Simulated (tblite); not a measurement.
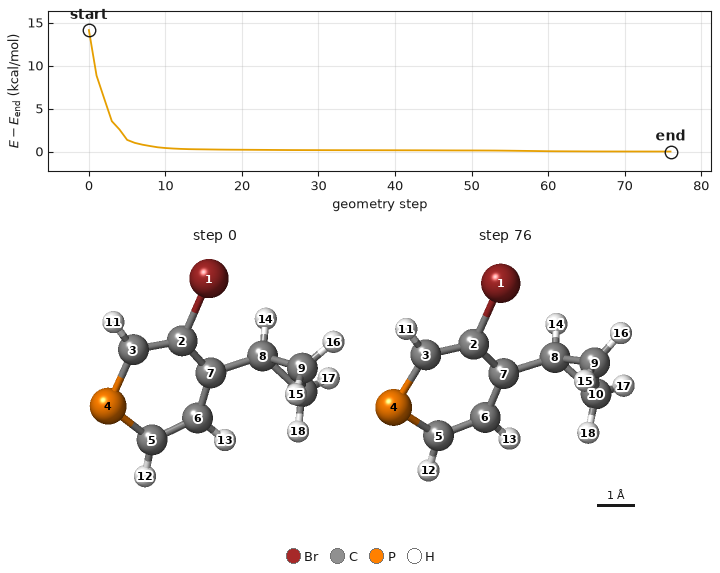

First and last geometry of a relaxation of C₈H₈BrP, with the history of the run. A ball-and-stick model, seen at a tilt.

The calculation used GFN2-xTB geometry optimisation, gas phase (tblite 0.8.0). 

> Read the history and describe the run.

It converged. After 76 geometry steps the energy has fallen by 14.1 kcal/mol. H15 moves most after the best rigid fit: 0.38 Å. Largest moves by element: H 0.38 Å, Br 0.20 Å, C 0.17 Å, P 0.14 Å. Near-neighbour distances that change, for instance: Br1–C8 2.991 → 3.063 Å, C10–H17 1.113 → 1.079 Å, C2–C7 1.365 → 1.394 Å, C9–C10 1.524 → 1.497 Å. Bond angles that change, for instance: C3–P4–C5 109.8° → 99.4°, C2–C3–P4 115.9° → 125.0°, P4–C5–C6 116.6° → 125.6°. The run took 0.71 s on 1 thread of Arm Neoverse V1, with other jobs on the host.
